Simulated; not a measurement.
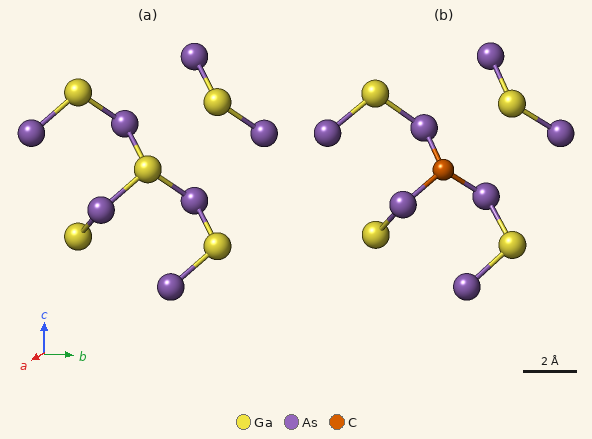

Left: perfect GaAs. Right: the same region with one point defect, after relaxing the atoms in a supercell of 64 sites. A ball-and-stick model of the atoms within 5.4 Å of one point, in a slice 3.4 Å thick across the line of sight, seen slightly off an axis.

Method: DFT, PBEsol, PAW, plane waves. Settings: plane-wave cutoff 420 eV; k-point mesh 1 × 1 × 1; mesh shifted by (0.25, 0.25, 0.25); no spin polarisation. Fermi-Dirac smearing of 0.01 eV. A uniform background neutralises the charged cell. The axes drawn are those of the host's conventional cell.

Question: Which defect is it?

Answer: A gallium atom is replaced by carbon.

The charge state of the cell is −1.

Question: What does the relaxation do around it?

Answer: In the host the Ga atom has 4 As at 2.45 Å; the C atom ends with 4 As at 2.14 Å. Of the host's atoms, an arsenic atom moves furthest from its site, by 0.36 Å.

Limits of the set-up: the cell is charged, on a uniform background, and energies carry no finite-size correction.

Cost: the PBEsol relaxation behind this (64 atoms in its input) needed 9 s of wall time on one NVIDIA GB300 GPU, with 8 threads of Arm Neoverse V2. The machine was shared with other jobs. The program was a development build.
